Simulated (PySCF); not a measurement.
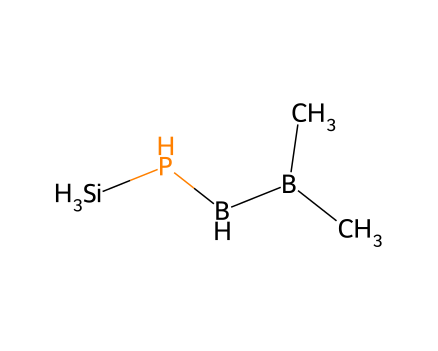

The computed structure is the end point of a PBE0-D3(BJ)/def2-SVP optimisation. No frequency run is at hand to confirm it as a minimum. Level of theory: PBE0/pcSseg-1, gas phase (PySCF 2.14.0).

What does the calculation give?

The species is C2H11B2PSi (`CB(C)BP[SiH3]`).
- dipole moment: 1.06 D
- HOMO energy (Kohn–Sham orbital): −7.16 eV
- LUMO energy (Kohn–Sham orbital): −1.53 eV
- HOMO–LUMO gap: 5.63 eV

Run time: the PBE0/pcSseg-1 NMR shielding run behind this (17 atoms in its input) took 22 s of wall time on one thread (processor not recorded).
